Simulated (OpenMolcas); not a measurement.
# Run report: OF$_{2}$, single-point calculation

OF$_{2}$ (oxygen difluoride), multiplicity 3, computed with CASSCF/cc-pVTZ (OpenMolcas 26.06).

The geometry is that of the parent species in another charge or spin state. The geometry comes from this level: PBE0-D4/def2-TZVP.

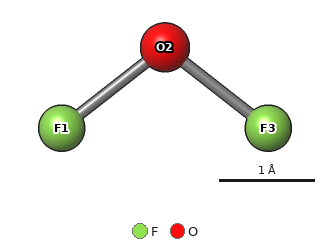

*The input geometry (ball-and-stick view, seen on its broad side; atoms are numbered from 1 in the order of the input).*

Bond lengths as drawn: F–O 1.38 Å.

**The input**
```
* F2O CASSCF

&GATEWAY
 BasLib = $CurrDir
 BasisSet
 F.cc-pVTZ....
 F1 0.953290 -0.339960 0.488270 angstrom
 F3 -0.953810 -0.223960 -0.550310 angstrom
 End of Basis
 BasisSet
 O.cc-pVTZ....
 O2 0.000520 0.563910 0.062040 angstrom
 End of Basis

&SEWARD

&RASSCF
 FileOrb = $CurrDir/step1.RasOrb
 Spin = 3
 Nactel = 20 0 0
 Inactive = 3
 Ras2 = 12
 OrbListing = Few
 OrbAppear = Compact
```

Hardware: 1 thread of Intel Xeon @ 2.50GHz (Skylake/Cascade Lake), 160 GiB of memory available, shared host.

Run as:
```bash
export MOLCAS_MEM=1860
pymolcas step2.inp > step2.log
```

**Log**
```
--- Start Module: gateway ---

                                              &GATEWAY

                       available to each process: 1.9 GB of memory, 1 thread

 Basis Set     1 Label: F.CC-PVTZ....
 Basis set is read from library:.
 basistype.tbl is not found

 Basis Set     2 Label: O.CC-PVTZ....
 Basis set is read from library:.
 basistype.tbl is not found

++    Symmetry information:
      ---------------------

                    Character Table for C1

                             E
                    a        1  x, y, xy, Rz, z, xz, Ry, yz, Rx, I
--

++    Basis set information:
      ----------------------

      Basis set label: F.CC-PVTZ.........

      Electronic valence basis set:
      ------------------
      Associated Effective Charge   9.000000 au
      Associated Actual Charge      9.000000 au
      Nuclear Model: Point charge

      Shell  nPrim  nBasis  Cartesian Spherical Contaminant
         s      10       4        X
         p       5       3        X
         d       2       2                 X
         f       1       1                 X

      Basis set label: O.CC-PVTZ.........

      Electronic valence basis set:
      ------------------
      Associated Effective Charge   8.000000 au
      Associated Actual Charge      8.000000 au
      Nuclear Model: Point charge

      Shell  nPrim  nBasis  Cartesian Spherical Contaminant
         s      10       4        X
         p       5       3        X
         d       2       2                 X
         f       1       1                 X
--

++    Molecular structure info:
      -------------------------

                    ************************************************
                    **** Cartesian Coordinates / bohr, angstrom ****
                    ************************************************

     Center  Label                x              y              z                     x              y              z
        1      F1               1.801457      -0.642431       0.922697              0.953290      -0.339960       0.488270
        2      F3              -1.802440      -0.423223      -1.039935             -0.953810      -0.223960      -0.550310
        3      O2               0.000983       1.065635       0.117239              0.000520       0.563910       0.062040

                    ***************************************
                    *    InterNuclear Distances / bohr    *
                    ***************************************

               1 F1            2 F3            3 O2
    1 F1       0.000000
    2 F3       4.109507        0.000000
    3 O2       2.609207        2.609230        0.000000

                    *******************************************
                    *    InterNuclear Distances / angstrom    *
                    *******************************************

               1 F1            2 F3            3 O2
    1 F1       0.000000
    2 F3       2.174657        0.000000
    3 O2       1.380733        1.380745        0.000000

                    **************************************
                    *    Valence Bond Angles / degree    *
                    **************************************
                          Atom centers                 Phi
                      1 F1       3 O2       2 F3       103.90
--

            Nuclear Potential Energy             74.89932631 au

--- Stop Module: gateway /rc=_RC_ALL_IS_WELL_ ---

--- Start Module: seward ---

                                              &SEWARD

                       available to each process: 1.9 GB of memory, 1 thread

               SEWARD will generate:
                  Multipole Moment integrals up to order  2
                  Kinetic Energy integrals
                  Nuclear Attraction integrals (point charge)
                  One-Electron Hamiltonian integrals
                  Velocity integrals
                  Orbital angular momentum around ( -0.0001  -0.0593  -0.0065 )
                  Velocity quadrupole around ( -0.0001  -0.0593  -0.0065 )
                  Two-Electron Repulsion integrals

                   Integrals are discarded if absolute value <: 1.00E-14
                   Integral cutoff threshold is set to       <: 1.00E-16

            Nuclear Potential Energy             74.89932631 au

      Basis set specifications :
      Symmetry species         a
      Basis functions           90

--- Stop Module: seward /rc=_RC_ALL_IS_WELL_ ---
--- Module seward spent 3 seconds ---

--- Start Module: rasscf ---

                                              &RASSCF

                       available to each process: 1.9 GB of memory, 1 thread

      Header of the ONEINT file:
      --------------------------

      OrdInt status: non-squared

      Cartesian coordinates in angstrom:
      -----------------------------------------------------
      No.  Label        X            Y            Z
      -----------------------------------------------------
       1   F1         0.95329000  -0.33996000   0.48827000
       2   F3        -0.95381000  -0.22396000  -0.55031000
       3   O2         0.00052000   0.56391000   0.06204000
      -----------------------------------------------------
      Nuclear repulsion energy =   74.89932631

++    Wave function specifications:
      -----------------------------

      Number of closed shell electrons           6
      Number of electrons in active shells      20
      Max number of holes in RAS1 space          0
      Max nr of electrons in RAS3 space          0
      Number of inactive orbitals                3
      Number of active orbitals                 12
      Number of secondary orbitals              75
      Spin quantum number                      1.0
      State symmetry                             1
--

++    Orbital specifications:
      -----------------------

      Symmetry species                           1
                                                 a
      Frozen orbitals                            0
      Inactive orbitals                          3
      Active orbitals                           12
      RAS1 orbitals                              0
      RAS2 orbitals                             12
      RAS3 orbitals                              0
      Secondary orbitals                        75
      Deleted orbitals                           0
      Number of basis functions                 90
--

++    CI expansion specifications:
      ----------------------------

      Number of CSFs                          2145
      Number of determinants                  2640
      Number of root(s) required                 1
      Root chosen for geometry opt.              1
      CI root used                               1

      highest root included in the CI            1
      max. size of the explicit Hamiltonian    200
--

++    Optimization specifications:
      ----------------------------

      RASSCF algorithm: Conventional
      Maximum number of macro iterations       200
      Maximum number of SX iterations          100
      Threshold for RASSCF energy            1.000E-08
      Threshold for max MO rotation          1.000E-01
      Threshold for max BLB element          1.000E-04
      Level shift parameter                  5.000E-01
      Make Quasi-Newton update
--

      The MO-coefficients are taken from the file:
      step1.RasOrb
      Title: RASSCF canonical orbitals for CASPT2

      Total molecular charge    0.00

      ************************************************************************************************************************
      *                                            Wave function control section                                             *
      ************************************************************************************************************************

                                         RASSCF iterations: Energy and convergence statistics
                                         ----------------------------------------------------

          iter iter root      energy       change     param      element    value   shift minimum  type update hh:mm:ss
 Nr of preliminary CI iterations:   6
        1   1   27    1  -273.50506176    0.00E+00   2.04E-01*  15  17 1  4.43E-02*  0.00   0.00    SX    NO    0:00:01
        2   6   25    1  -273.52794605   -2.29E-02*  2.79E-02    8  31 1 -1.35E-02*  0.00   0.00    SX    NO    0:00:00
        3   4   24    1  -273.52996567   -2.02E-03*  5.46E-03   14  45 1  5.58E-03*  0.00   0.00    SX    NO    0:00:00
        4   6   23    1  -273.53032107   -3.55E-04*  3.44E-03   14  45 1  3.49E-03*  0.00   0.00    SX    NO    0:00:00
        5   6   20    1  -273.53045025   -1.29E-04*  4.75E-03   14  45 1  2.33E-03*  0.00   2.42    LS   YES    0:00:00
        6   7   19    1  -273.53052785   -7.76E-05*  2.76E-03   11  23 1 -1.85E-03*  0.00   1.14    QN   YES    0:00:00
        7   7   19    1  -273.53054923   -2.14E-05* -1.56E-03    8  44 1 -7.50E-04*  0.00   1.07    QN   YES    0:00:00
        8   6   14    1  -273.53055203   -2.80E-06*  3.31E-04    3  45 1 -5.93E-04*  0.00   1.13    QN   YES    0:00:00
        9   3    9    1  -273.53055219   -1.58E-07*  2.67E-05    3  45 1 -1.05E-04*  0.00   1.05    QN   YES    0:00:00
       10   1    6    1  -273.53055219   -3.40E-09  -4.81E-06    3  45 1  1.23E-05   0.00   1.03    QN   YES    0:00:00
      Convergence after 10 iterations
       11   1    6    1  -273.53055219   -1.09E-10  -4.81E-06    3  45 1  3.87E-06   0.00   1.03    QN   YES    0:00:00

      ************************************************************************************************************************
                                                      Wave function printout:
                       occupation of active orbitals, and spin coupling of open shells (u,d: Spin up or down)
      ************************************************************************************************************************

      Note: transformation to natural orbitals
      has been made, which may change the order of the CSFs.

      printout of CI-coefficients larger than  0.05 for root  1
      energy=    -273.530552
      conf/sym  111111111111     Coeff  Weight
             1  222222222uu0  -0.94068 0.88488
            13  2222222u220u  -0.13506 0.01824
            56  222222uu22ud   0.07739 0.00599
            63  222222u22u02  -0.09837 0.00968
            75  222222022uu2   0.07539 0.00568
           110  22222uu22220   0.08790 0.00773
           199  2222u22u2220   0.05957 0.00355
           206  2222u2222udu  -0.08303 0.00689
           213  2222u2d22u2u   0.10467 0.01096
           661  2222ud2222uu  -0.05512 0.00304
           741  222202222uu2   0.10255 0.01052
           967  2222uu2222ud  -0.09568 0.00915

      Natural orbitals and occupation numbers for root  1
      sym 1:   1.999742   1.999599   1.997157   1.995334   1.932894   1.975370   1.943832   1.964472   1.994120   1.059575
               1.000652   0.137253

      ************************************************************************************************************************
      *                                                    Final results                                                     *
      ************************************************************************************************************************

++    Final optimization conditions:
      ------------------------------

      Average CI energy                            -273.53055219
      RASSCF energy for state  1                   -273.53055219
      Super-CI energy                                -0.00000000
      RASSCF energy change                            0.00000000
      Max change in MO coefficients               1.080E-05
      Max non-diagonal density matrix element    -4.808E-06
      Maximum BLB matrix element                  3.866E-06
      (orbital pair   3,  45 in symmetry   1)
      Norm of electronic gradient            1.361E-05
--

      Final state energy(ies):
      ------------------------

::    RASSCF root number  1 Total energy:   -273.53055219

++    Molecular orbitals:
      -------------------

      Pseudonatural active orbitals and approximate occupation numbers

      MOLECULAR ORBITALS FOR SYMMETRY SPECIES 1: a

      INDEX  ENERGY  OCCUPATION COEFFICIENTS ...
          1  -26.3294    2.0000
                 1 F1     1s     ( 0.7066)  31 F3     1s     (-0.7062)
          2  -26.3191    2.0000
                 1 F1     1s     ( 0.7063)  31 F3     1s     ( 0.7066)
          3  -20.7470    2.0000
                61 O2     1s     ( 0.9990)
          4   -1.6949    1.9997
                 3 F1     1s     ( 0.6673)  33 F3     1s     ( 0.6674)  63 O2     1s     ( 0.1987)
          5   -1.5935    1.9996
                 3 F1     1s     (-0.6891)  33 F3     1s     ( 0.6890)
          6   -1.1760    1.9972
                 3 F1     1s     ( 0.1371)   6 F1     2px    (-0.1040)   9 F1     2py    (-0.2988)  33 F3     1s     ( 0.1371)
                36 F3     2px    ( 0.1035)  39 F3     2py    (-0.3116)  63 O2     1s     (-0.8378)  69 O2     2py    (-0.2374)

          7   -0.9088    1.9953
                 3 F1     1s     ( 0.1390)   6 F1     2px    ( 0.3922)   9 F1     2py    ( 0.3368)  12 F1     2pz    ( 0.2531)
                33 F3     1s     ( 0.1389)  36 F3     2px    (-0.3920)  39 F3     2py    ( 0.3851)  42 F3     2pz    (-0.1739)
                63 O2     1s     (-0.5011)  69 O2     2py    ( 0.1124)
          8   -0.8088    1.9329
                 6 F1     2px    (-0.3704)   9 F1     2py    ( 0.3079)  12 F1     2pz    (-0.1705)  36 F3     2px    (-0.3710)
                39 F3     2py    (-0.2628)  42 F3     2pz    (-0.2333)  66 O2     2px    ( 0.5274)  72 O2     2pz    ( 0.2872)

          9   -0.7545    1.9754
                 6 F1     2px    (-0.2710)  12 F1     2pz    ( 0.4915)  36 F3     2px    (-0.2707)  42 F3     2pz    ( 0.4911)
                66 O2     2px    (-0.2160)  72 O2     2pz    ( 0.3918)
         10   -0.7203    1.9438
                 6 F1     2px    (-0.1978)   9 F1     2py    ( 0.4422)  36 F3     2px    ( 0.1986)  39 F3     2py    ( 0.4180)
                42 F3     2pz    ( 0.1553)  64 O2     1s     (-0.1438)  69 O2     2py    (-0.6958)
         11   -0.6561    1.9645
                 6 F1     2px    ( 0.3326)  12 F1     2pz    (-0.6033)  36 F3     2px    (-0.3327)  42 F3     2pz    ( 0.6036)

         12   -0.6884    1.9941
                 3 F1     1s     (-0.1258)   6 F1     2px    ( 0.4139)   9 F1     2py    ( 0.4853)  12 F1     2pz    ( 0.2813)
                33 F3     1s     ( 0.1259)  36 F3     2px    ( 0.4125)  39 F3     2py    (-0.5352)  42 F3     2pz    ( 0.1688)

         13   -0.3169    1.0596
                 6 F1     2px    ( 0.1990)  12 F1     2pz    (-0.3610)  36 F3     2px    ( 0.1990)  42 F3     2pz    (-0.3611)
                66 O2     2px    (-0.4508)  72 O2     2pz    ( 0.8178)
         14   -0.0631    1.0007
                 3 F1     1s     (-0.1760)   4 F1     1s     (-0.1534)   6 F1     2px    ( 0.4492)   9 F1     2py    (-0.2900)
                12 F1     2pz    ( 0.2159)  33 F3     1s     (-0.1760)  34 F3     1s     (-0.1534)  36 F3     2px    (-0.4497)
                39 F3     2py    (-0.2353)  42 F3     2pz    (-0.2737)  63 O2     1s     ( 0.5097)  64 O2     1s     ( 0.1996)
                69 O2     2py    (-0.7884)
         15    0.2087    0.1373
                 3 F1     1s     (-0.1894)   6 F1     2px    ( 0.3564)   9 F1     2py    (-0.5219)  12 F1     2pz    ( 0.1393)
                33 F3     1s     ( 0.1894)  36 F3     2px    ( 0.3573)  39 F3     2py    ( 0.4784)  42 F3     2pz    ( 0.2493)
                66 O2     2px    ( 0.8124)  72 O2     2pz    ( 0.4424)
--

      Von Neumann Entropy (Root   1) =  1.39137

      Mulliken population analysis for root number:  1
      -----------------------------------------------

++    Molecular charges:
      ------------------

      Mulliken charges per centre and basis function type
      ---------------------------------------------------

                F1      F3      O2
      1s       3.9579  3.9579  3.9203
      2px      1.6788  1.6778  0.9915
      2pz      1.8183  1.7552  1.2140
      2py      1.6511  1.7152  1.5526
      3d2+     0.0026  0.0024  0.0147
      3d1+     0.0024  0.0037  0.0172
      3d0      0.0021  0.0020  0.0099
      3d1-     0.0026  0.0029  0.0096
      3d2-     0.0069  0.0056  0.0186
      4f3+     0.0001  0.0001  0.0008
      4f2+     0.0000  0.0001  0.0004
      4f1+     0.0001  0.0001  0.0006
      4f0      0.0001  0.0001  0.0004
      4f1-     0.0001  0.0001  0.0004
      4f2-     0.0002  0.0002  0.0012
      4f3-     0.0002  0.0001  0.0010
      Total    9.1233  9.1234  7.7533

      N-E     -0.1233 -0.1234  0.2467

      Total electronic charge=   26.000000

      Total            charge=   -0.000000
--

      Expectation values of various properties for root number:  1
      -----------------------------------------------------------

++    Molecular properties:
      ---------------------

      Charge (e):
                      =   -0.0000
      Dipole Moment (debye):
      Origin of the operator (angstrom)=   -0.0000   -0.0314   -0.0035
                   X=  7.2137E-04               Y=  7.5531E-01               Z=  8.3111E-02           Total=  7.5987E-01
      Quadrupole Moment (debye*angstrom):
      Origin of the operator (angstrom)=   -0.0000   -0.0314   -0.0035
                  XX= -1.5266E+01              XY=  8.1463E-02              XZ= -7.3153E-01              YY= -1.4174E+01
                  YZ=  1.7460E-02              ZZ= -1.4324E+01
      In traceless form (debye*angstrom)
                  XX= -1.0172E+00              XY=  1.2219E-01              XZ= -1.0973E+00              YY=  6.2166E-01
                  YZ=  2.6190E-02              ZZ=  3.9559E-01
--

      Mulliken spin population analysis for root number:  1
      ---------------------------------------------------

++    Molecular charges:
      ------------------

      Mulliken spin population per centre and basis function type
      ---------------------------------------------------

                F1      F3      O2
      1s       0.0064  0.0064  0.0812
      2px      0.1864  0.1867  0.1495
      2pz      0.1491  0.1698  0.5310
      2py      0.0525  0.0315  0.4383
      3d2+     0.0006  0.0006  0.0002
      3d1+     0.0005  0.0007  0.0046
      3d0      0.0001  0.0003  0.0013
      3d1-     0.0004  0.0002 -0.0002
      3d2-     0.0006  0.0004  0.0004
      4f3+    -0.0000  0.0000  0.0000
      4f2+     0.0000  0.0000  0.0000
      4f1+     0.0000  0.0000  0.0001
      4f0     -0.0000 -0.0000  0.0000
      4f1-    -0.0000  0.0000  0.0000
      4f2-    -0.0000 -0.0000  0.0002
      4f3-    -0.0000 -0.0000  0.0001
      Total    0.3966  0.3966  1.2068

      Total electronic spin=    2.000000
--

      Average orbitals are written to the RASORB file
      Natural orbitals for root   1 are written to the RASORB.1 file
      Spin density orbitals for root   1 are written to the SPDORB.1 file

--- Stop Module: rasscf /rc=_RC_ALL_IS_WELL_ ---
--- Module rasscf spent 11 seconds ---

.##################.
.# Happy landing! #.
.##################.

    Timing: Wall=14.99 User=12.18 System=2.72
```

**Key numbers**

```json
{"quantity": "outcome", "value": "converged"}
{"quantity": "total energy", "value": "−273.530552 hartree"}
{"quantity": "CASSCF energy", "value": "−273.530552 hartree"}
{"quantity": "basis functions", "value": "90"}
{"quantity": "wall time", "value": "15 s"}
{"quantity": "peak memory", "value": "0.49 GiB"}
```

**Remarks**

Further notes kept with the run: an active orbital is nearly full or empty.
